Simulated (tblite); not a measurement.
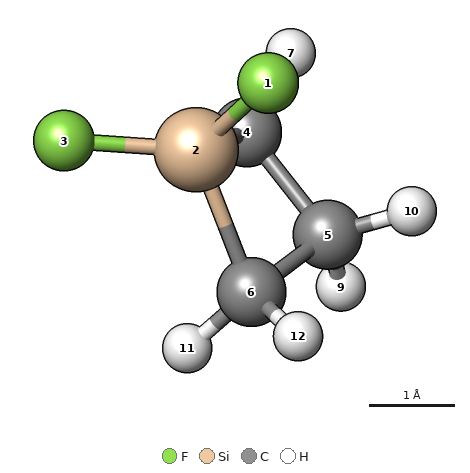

Fig. 1: The starting structure (ball-and-stick view, seen at a tilt; atoms are numbered from 1 in the order of the input). Bond lengths as drawn: C–C 1.56 Å, C–H 1.08 to 1.10 Å, C–Si 1.86 Å and F–Si 1.59 to 1.60 Å.

## Geometry relaxation, with input and output: C3H6F2Si

The run: geometry relaxation of C3H6F2Si, SMILES F[Si]1(F)CCC1. Method and program: GFN2-xTB geometry optimisation, gas phase (tblite 0.8.0).

**Input**
```
{"job": {"xc": "GFN2-xTB", "basis": "xTB", "kind": "relax"}, "charge": 0, "multiplicity": 1}
F      1.890400    -0.552300     1.457300
Si     1.285400    -0.182600     0.019900
F      2.368600    -0.111700    -1.136500
C     -0.293500    -1.066600    -0.407300
C     -1.072000     0.089600     0.303900
C      0.018100     1.179700     0.039700
H     -0.443900    -2.054600     0.048200
H     -0.469400    -1.139400    -1.471300
H     -2.037300     0.313600    -0.159600
H     -1.273700    -0.090900     1.368800
H     -0.081700     1.687600    -0.922900
H      0.110100     1.926700     0.833800
```

The first line tells a small driver script what to run in tblite; the rest is the geometry in Å.

Machine: 1 CPU thread, shared host.

Command:
```bash
OMP_NUM_THREADS=1 python <driver script> task.json out
```

**The program's output**
```
step      E/eV     max force
  0    -564.69440    1.577
  1    -564.76048    0.689
  2    -564.80692    0.594
  3    -564.86114    0.524
  4    -564.88003    0.401
  5    -564.89995    0.395
  6    -564.91687    0.343
  7    -564.93544    0.382
  8    -564.95019    0.301
  9    -564.95783    0.237
 10    -564.96098    0.169
 11    -564.96337    0.202
 12    -564.96630    0.215
 13    -564.96920    0.169
 14    -564.97098    0.119
 15    -564.97186    0.113
 16    -564.97270    0.124
 17    -564.97420    0.148
 18    -564.97654    0.191
 19    -564.97954    0.216
 20    -564.98276    0.177
 21    -564.98637    0.177
 22    -564.99110    0.238
 23    -564.99682    0.232
 24    -565.00097    0.211
 25    -565.00340    0.129
 26    -565.00575    0.160
 27    -565.00821    0.186
 28    -565.01068    0.150
 29    -565.01265    0.093
 30    -565.01379    0.108
 31    -565.01505    0.106
 32    -565.01657    0.096
 33    -565.01808    0.076
 34    -565.01915    0.065
 35    -565.01985    0.060
 36    -565.02051    0.059
 37    -565.02113    0.106
 38    -565.02183    0.092
 39    -565.02262    0.052
 40    -565.02333    0.060
 41    -565.02363    0.059
 42    -565.02456    0.051
 43    -565.02504    0.043
 44    -565.02526    0.024
 45    -565.02531    0.011
 46    -565.02532    0.007
 47    -565.02533    0.005
 48    -565.02533    0.004
 49    -565.02533    0.003
 50    -565.02534    0.004
 51    -565.02534    0.003
 52    -565.02534    0.003
```

**Trajectory as extended XYZ (Å, eV, eV/Å), 12 frames, from step=0 to step=52**
```
12
Properties=species:S:1:pos:R:3:forces:R:3 step=0 energy=-564.69440
F     1.8904   -0.5523    1.4573    0.3090  -0.0060  -0.1780
Si    1.2854   -0.1826    0.0199    0.1520   0.0060  -0.0770
F     2.3686   -0.1117   -1.1365    0.8530  -0.0740  -0.1980
C    -0.2935   -1.0666   -0.4073   -0.4600  -0.9040   1.2070
C    -1.0720    0.0896    0.3039   -0.1400   0.2330  -1.0980
C     0.0181    1.1797    0.0397   -0.2900   0.5320   1.0390
H    -0.4439   -2.0546    0.0482   -0.2250   0.2100  -0.2720
H    -0.4694   -1.1394   -1.4713   -0.2810   0.0780  -0.0310
H    -2.0373    0.3136   -0.1596    0.1320  -0.0020  -0.0340
H    -1.2737   -0.0909    1.3688    0.4400   0.0020  -0.3990
H    -0.0817    1.6876   -0.9229   -0.2300  -0.1320   0.2940
H     0.1101    1.9267    0.8338   -0.2600   0.0570  -0.2520
12
Properties=species:S:1:pos:R:3:forces:R:3 step=4 energy=-564.88003
F     1.9344   -0.5515    1.4267    0.2280   0.0390  -0.3270
Si    1.2990   -0.1789   -0.0057    0.0320  -0.0140  -0.0780
F     2.4508   -0.1235   -1.1305    0.0680  -0.0740   0.3610
C    -0.3149   -1.0926   -0.3622    0.2100   0.0840  -0.2220
C    -1.0785    0.1001    0.2555   -0.0080  -0.0540   0.2030
C     0.0025    1.1904    0.0854    0.1900  -0.0650  -0.1660
H    -0.4893   -2.0803    0.0497   -0.2010   0.0690   0.1120
H    -0.4962   -1.1367   -1.4345   -0.0990  -0.1160  -0.0080
H    -2.0443    0.3204   -0.1860   -0.0130   0.0430  -0.1930
H    -1.2278   -0.0863    1.3107   -0.1270  -0.0340   0.2650
H    -0.1070    1.6763   -0.8789   -0.0660   0.1660  -0.0470
H     0.0725    1.9618    0.8440   -0.2130  -0.0440   0.0990
12
Properties=species:S:1:pos:R:3:forces:R:3 step=9 energy=-564.95783
F     2.0387   -0.5468    1.3376    0.1070  -0.0240   0.0380
Si    1.3021   -0.1759   -0.0348    0.0150   0.0130   0.0280
F     2.5415   -0.1503   -1.0477    0.0470  -0.0010  -0.0280
C    -0.3178   -1.0959   -0.3668   -0.1160   0.0790  -0.0140
C    -1.0783    0.0983    0.2611   -0.0400   0.0250  -0.0540
C     0.0014    1.1951    0.0836   -0.1220  -0.0430  -0.0200
H    -0.5513   -2.0588    0.0759    0.1220  -0.0190   0.0700
H    -0.5386   -1.1691   -1.4311   -0.0070  -0.0250   0.0160
H    -2.0223    0.3267   -0.2303   -0.0250  -0.0170   0.0960
H    -1.2446   -0.0882    1.3260   -0.0990   0.0570  -0.2080
H    -0.1361    1.7146   -0.8642   -0.0050   0.0140   0.0260
H     0.0063    1.9496    0.8646    0.1230  -0.0590   0.0500
12
Properties=species:S:1:pos:R:3:forces:R:3 step=14 energy=-564.97098
F     2.0767   -0.5496    1.3244   -0.0340   0.0140  -0.0470
Si    1.3052   -0.1752   -0.0334   -0.0230  -0.0080  -0.0210
F     2.5560   -0.1539   -1.0368   -0.0370   0.0130  -0.0310
C    -0.3253   -1.0900   -0.3685    0.0330  -0.0520   0.0560
C    -1.0920    0.1034    0.2457   -0.0230   0.0030  -0.0120
C    -0.0072    1.1919    0.0808    0.0380   0.0260   0.0450
H    -0.5279   -2.0515    0.0968    0.0200   0.0300   0.0050
H    -0.5482   -1.1829   -1.4298    0.0130  -0.0470   0.0070
H    -2.0433    0.3293   -0.2282    0.0050   0.0230  -0.1170
H    -1.2778   -0.0781    1.3008   -0.0250  -0.0140   0.0810
H    -0.1422    1.7278   -0.8574    0.0240   0.0330   0.0330
H     0.0272    1.9280    0.8796    0.0090  -0.0220   0.0030
12
Properties=species:S:1:pos:R:3:forces:R:3 step=18 energy=-564.97654
F     2.0852   -0.5471    1.3059    0.0060  -0.0150   0.0540
Si    1.3012   -0.1751   -0.0420    0.0230   0.0330  -0.0120
F     2.5507   -0.1508   -1.0450   -0.0190   0.0160  -0.0840
C    -0.3240   -1.0935   -0.3600   -0.0800   0.0670  -0.0570
C    -1.1033    0.1060    0.2406    0.0680  -0.0090   0.0290
C    -0.0052    1.1920    0.0887   -0.0790  -0.0380  -0.0300
H    -0.5124   -2.0484    0.1149   -0.0360  -0.0780   0.0810
H    -0.5475   -1.2061   -1.4207    0.0020  -0.0270   0.0410
H    -2.0444    0.3364   -0.2637    0.1630  -0.0330   0.0480
H    -1.3029   -0.0747    1.3007   -0.0410   0.0430  -0.1810
H    -0.1366    1.7453   -0.8401    0.0080   0.0160   0.0320
H     0.0403    1.9153    0.8949   -0.0160   0.0240   0.0780
12
Properties=species:S:1:pos:R:3:forces:R:3 step=23 energy=-564.99682
F     2.1287   -0.5422    1.2427    0.0200  -0.0010   0.0080
Si    1.2988   -0.1649   -0.0789    0.0470  -0.0600   0.0680
F     2.5155   -0.1282   -1.1253   -0.0850   0.0190  -0.0310
C    -0.3271   -1.1126   -0.3262    0.1750  -0.0920   0.0690
C    -1.1135    0.1149    0.2021    0.0040   0.0090  -0.0820
C    -0.0048    1.1955    0.1275    0.1670   0.0470   0.0350
H    -0.4718   -2.0426    0.2292   -0.0550   0.2210  -0.0420
H    -0.5581   -1.3228   -1.3679   -0.0490  -0.0010   0.0050
H    -1.9825    0.3552   -0.4015   -0.0820   0.0190  -0.0460
H    -1.4389   -0.0407    1.2262    0.0140  -0.0160   0.0640
H    -0.1189    1.8330   -0.7472   -0.0420  -0.0100   0.0170
H     0.0738    1.8547    0.9933   -0.1130  -0.1360  -0.0650
12
Properties=species:S:1:pos:R:3:forces:R:3 step=28 energy=-565.01068
F     2.1865   -0.5423    1.1996    0.0470  -0.0050  -0.0200
Si    1.3106   -0.1670   -0.0913   -0.0210   0.0400   0.0090
F     2.4690   -0.1061   -1.1988   -0.0410   0.0000  -0.0010
C    -0.3113   -1.1211   -0.3000   -0.1280   0.0310  -0.0590
C    -1.1176    0.1248    0.1575   -0.0430  -0.0010   0.0250
C     0.0118    1.1912    0.1535   -0.1230   0.0010  -0.0230
H    -0.4609   -1.9939    0.3262   -0.0140  -0.0550   0.0740
H    -0.5727   -1.4154   -1.3153    0.0860   0.0250   0.0170
H    -1.9366    0.3709   -0.5184    0.0710  -0.0150   0.0460
H    -1.5324   -0.0142    1.1581    0.0880   0.0140  -0.1210
H    -0.1111    1.8982   -0.6652    0.0820  -0.0440   0.0080
H     0.0658    1.7741    1.0681   -0.0040   0.0100   0.0450
12
Properties=species:S:1:pos:R:3:forces:R:3 step=33 energy=-565.01808
F     2.2474   -0.5402    1.1410    0.0340   0.0070  -0.0410
Si    1.3055   -0.1610   -0.1029    0.0060  -0.0400   0.0350
F     2.4051   -0.0837   -1.2686   -0.0380   0.0030   0.0150
C    -0.3146   -1.1324   -0.2702    0.0420   0.0160   0.0350
C    -1.1256    0.1338    0.1118    0.0120   0.0100  -0.0060
C     0.0084    1.1893    0.1866    0.0490  -0.0190   0.0140
H    -0.4530   -1.9554    0.4296   -0.0100   0.0280  -0.0700
H    -0.5620   -1.5029   -1.2626    0.0270   0.0030   0.0340
H    -1.8777    0.3854   -0.6298   -0.0430   0.0050  -0.0190
H    -1.6114    0.0135    1.0750   -0.0660  -0.0050   0.0350
H    -0.0780    1.9531   -0.5827    0.0100  -0.0170   0.0160
H     0.0572    1.6998    1.1466   -0.0230   0.0090  -0.0480
12
Properties=species:S:1:pos:R:3:forces:R:3 step=37 energy=-565.02113
F     2.3158   -0.5391    1.0869    0.0630  -0.0210   0.0490
Si    1.3058   -0.1644   -0.0992    0.0030   0.0280   0.0010
F     2.3472   -0.0675   -1.3129    0.0120   0.0050  -0.0510
C    -0.3118   -1.1344   -0.2445   -0.0220   0.0310  -0.0180
C    -1.1317    0.1429    0.0763   -0.0210  -0.0140   0.0510
C     0.0122    1.1824    0.2113   -0.0380  -0.0290  -0.0120
H    -0.4577   -1.9158    0.4932   -0.0150  -0.0970   0.0400
H    -0.5459   -1.5626   -1.2146   -0.0060   0.0090  -0.0400
H    -1.8413    0.3956   -0.7082    0.0450   0.0000  -0.0130
H    -1.6781    0.0344    1.0106   -0.0370   0.0140  -0.0200
H    -0.0496    1.9844   -0.5184   -0.0040   0.0070  -0.0320
H     0.0363    1.6435    1.1935    0.0210   0.0660   0.0470
12
Properties=species:S:1:pos:R:3:forces:R:3 step=42 energy=-565.02456
F     2.3627   -0.5400    1.0570    0.0080   0.0040  -0.0110
Si    1.3073   -0.1638   -0.0918    0.0100  -0.0210   0.0350
F     2.3033   -0.0563   -1.3450   -0.0180   0.0020   0.0100
C    -0.3112   -1.1396   -0.2233   -0.0080  -0.0030   0.0060
C    -1.1342    0.1436    0.0686    0.0210   0.0180  -0.0350
C     0.0106    1.1786    0.2328    0.0210   0.0070   0.0080
H    -0.4661   -1.9180    0.5197    0.0130   0.0020   0.0220
H    -0.5340   -1.5824   -1.1908   -0.0170   0.0310  -0.0180
H    -1.7977    0.3990   -0.7526   -0.0110   0.0040  -0.0500
H    -1.7340    0.0505    0.9698    0.0120  -0.0130   0.0380
H    -0.0348    1.9907   -0.4885   -0.0340  -0.0170  -0.0280
H     0.0293    1.6371    1.2182    0.0030  -0.0140   0.0240
12
Properties=species:S:1:pos:R:3:forces:R:3 step=47 energy=-565.02533
F     2.3784   -0.5404    1.0502    0.0020   0.0010   0.0010
Si    1.3080   -0.1661   -0.0846   -0.0010  -0.0020   0.0020
F     2.2890   -0.0537   -1.3489   -0.0040   0.0010   0.0020
C    -0.3116   -1.1400   -0.2187    0.0020  -0.0010   0.0000
C    -1.1339    0.1452    0.0639   -0.0010  -0.0010   0.0010
C     0.0115    1.1774    0.2374    0.0000   0.0010  -0.0010
H    -0.4689   -1.9147    0.5278   -0.0010  -0.0030  -0.0030
H    -0.5330   -1.5804   -1.1876   -0.0010  -0.0030   0.0000
H    -1.7881    0.3999   -0.7665    0.0000   0.0000   0.0010
H    -1.7399    0.0528    0.9620    0.0020   0.0010  -0.0020
H    -0.0355    1.9875   -0.4861    0.0010   0.0050   0.0000
H     0.0250    1.6318    1.2250    0.0010   0.0020   0.0000
12
Properties=species:S:1:pos:R:3:forces:R:3 step=52 energy=-565.02534
F     2.3792   -0.5402    1.0505    0.0010   0.0000   0.0010
Si    1.3078   -0.1665   -0.0834    0.0000   0.0010   0.0010
F     2.2874   -0.0535   -1.3486    0.0020   0.0000  -0.0020
C    -0.3116   -1.1402   -0.2187   -0.0010  -0.0010   0.0000
C    -1.1337    0.1450    0.0641    0.0010   0.0010  -0.0010
C     0.0116    1.1776    0.2373    0.0010   0.0000   0.0000
H    -0.4696   -1.9159    0.5265   -0.0010  -0.0010   0.0010
H    -0.5326   -1.5801   -1.1880    0.0010   0.0000  -0.0020
H    -1.7881    0.3997   -0.7660   -0.0020   0.0000  -0.0010
H    -1.7393    0.0528    0.9624   -0.0010   0.0000   0.0020
H    -0.0349    1.9875   -0.4866    0.0010  -0.0010   0.0000
H     0.0249    1.6331    1.2244   -0.0010  -0.0010   0.0000
```

**Results in brief**

- outcome: converged
- total energy: −565.0253 eV
- peak memory: 0.18 GiB

Time and hardware: the GFN2-xTB geometry optimisation behind this (12 atoms in its input) took 0.26 s (wall time) on one thread of Intel Xeon Platinum 8581C. The machine was shared with other jobs.
